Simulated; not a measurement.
System: the Fr²⁺ ion, configuration [Xe] 4f14 5d10 6s2 6p5 (high spin). It is put inside a hard spherical wall of varying radius. Level of theory: scalar-relativistic Kohn-Sham, PBEsol, spin-polarised, spherical densities, point nucleus. Computed with the in-house radial solver. Wanted, and plotted below: the pressure on the wall (left axis) and the energy above the free species (right axis).

The pressure grows from 0.0019 GPa at 8 bohr through 950 GPa at 3 bohr to 230000 GPa at 1.5 bohr, and the energy above the free species from 0.000594 eV through 46.0 eV to 1937 eV. The pressure is −dE/dV with V = 4πR³/3.

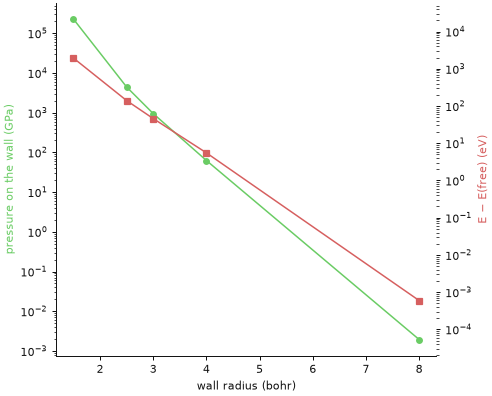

Timing: 7 timed runs behind this needed 0.41 to 0.46 s of wall time each (median 0.42 s), on one thread (processor not recorded).
